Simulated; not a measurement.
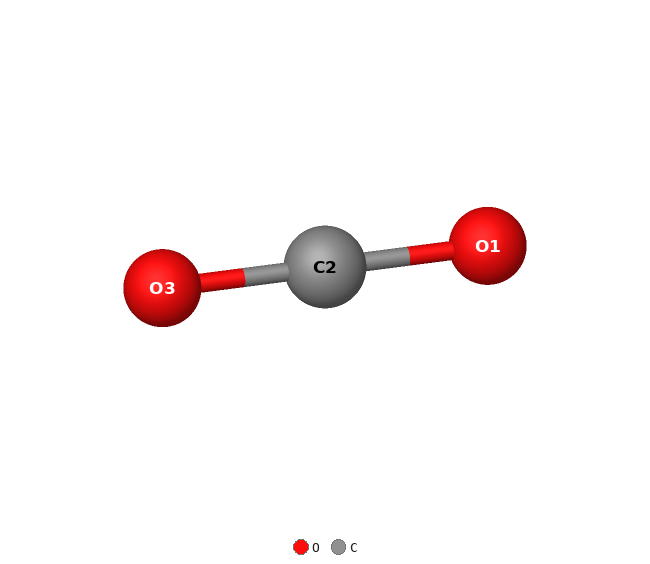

Harmonic vibrations computed with RKS PBE0-D4/def2-TZVP at a stationary point of the same level.

Question: Is this a minimum or a saddle point?

Answer: A minimum: no imaginary frequency, and the lowest mode lies at 687 cm⁻¹.

Question: How many vibrational modes are there, and where do they lie?

Answer: 4 modes: 687, 687, 1394, 2454 cm⁻¹.

Cost: the PBE0-D4/def2-TZVP vibrational analysis behind this (3 atoms in its input) took 5.5 s (wall time) on 8 threads of Arm Neoverse V1. The host was shared, and the program was a development build.
